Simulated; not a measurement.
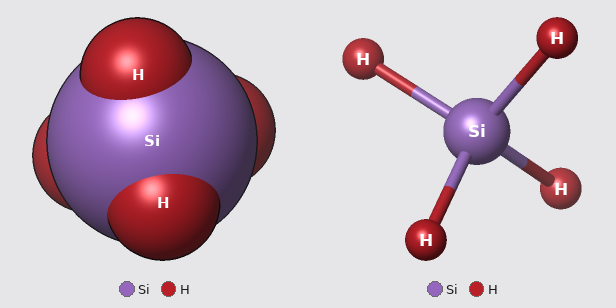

Source: calculation with the program.

Both panels show the same species.

Question: Count the atoms of each element.

Answer: SiH4, 5 atoms: 1 silicon and 4 hydrogen.

Question: Which point group does it belong to?

Answer: Td.

Time and hardware: the PBE0-D4/def2-TZVP relaxation behind this (5 atoms in its input) took 1.9 s (wall time) on 2 threads of Arm Neoverse V1. The host was shared with other jobs. The program was a development build.
